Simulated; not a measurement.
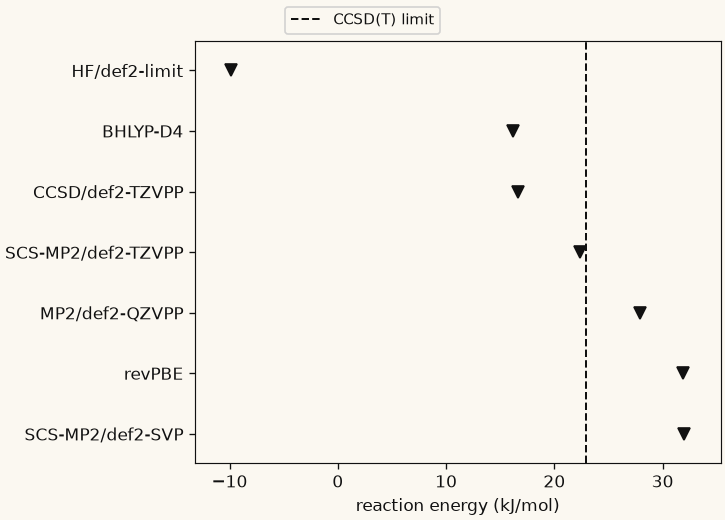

Electronic reaction energy of AlSiH₅SO (O[SiH]([AlH2])S) + AlNH₄Se ([NH2][AlH][SeH]) → SiNH₅SO (N[SiH](O)S) + Al₂H₄Se ([AlH2][AlH][SeH]) (SMILES in brackets) at several levels (functionals in def2-TZVPP unless a basis is named), isolated molecules at PBE0-D4 triple-zeta geometries, minima by their frequencies, no zero-point or thermal terms. The line is frozen-core CCSD(T) at the basis limit (MP2 extrapolated from triple and quadruple zeta, plus CCSD(T) less MP2 in a smaller set). No dispersion term is added to revPBE. The distance of CCSD/def2-TZVPP, SCS-MP2/def2-TZVPP, MP2/def2-QZVPP and SCS-MP2/def2-SVP to the limit includes basis error.

What do zero-point energy and temperature add?

Zero-point change −1.2 kJ/mol; at 298.15 K and 1 bar the CCSD(T) limit plus thermal terms gives an enthalpy of reaction of 23.2 and a free energy of 16.9 kJ/mol (harmonic PBE0-D4 modes, ideal gas).

What range do the values span, the line included?

From −9.8 kJ/mol (HF/def2-limit) to 32.0 kJ/mol (SCS-MP2/def2-SVP).

Note: no scalar relativity up to krypton; outer-core shells are correlated without core-valence functions, which makes the correlated values less sure.
